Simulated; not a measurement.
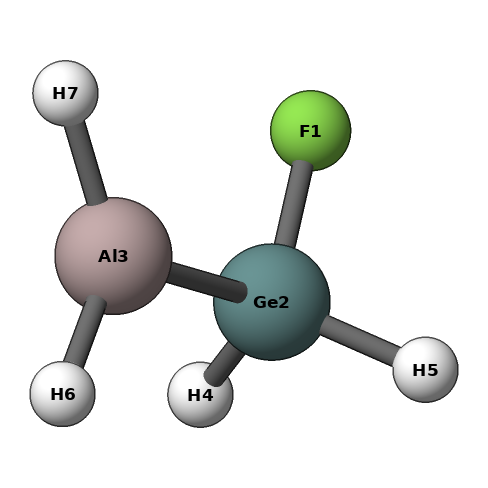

The questions are on Mulliken charges. The computed structure is the end point of a PBE0-D4/def2-TZVP optimisation. No frequency run is at hand to confirm it as a minimum. Method: RKS PBE0-D4/def2-TZVP.

List the Mulliken charges.

```json
{"atom": "F1", "value (e)": "−0.40"}
{"atom": "Ge2", "value (e)": "0.21"}
{"atom": "Al3", "value (e)": "0.36"}
{"atom": "H4", "value (e)": "0.00"}
{"atom": "H5", "value (e)": "0.00"}
{"atom": "H6", "value (e)": "−0.09"}
{"atom": "H7", "value (e)": "−0.08"}
```

Mulliken values depend strongly on the basis set and can even reverse the polarity of a bond.

The PBE0-D4/def2-TZVP run behind this (7 atoms in its input) took 16 s on 2 threads of Arm Neoverse V2. The host was shared with other jobs. The program was a development build.
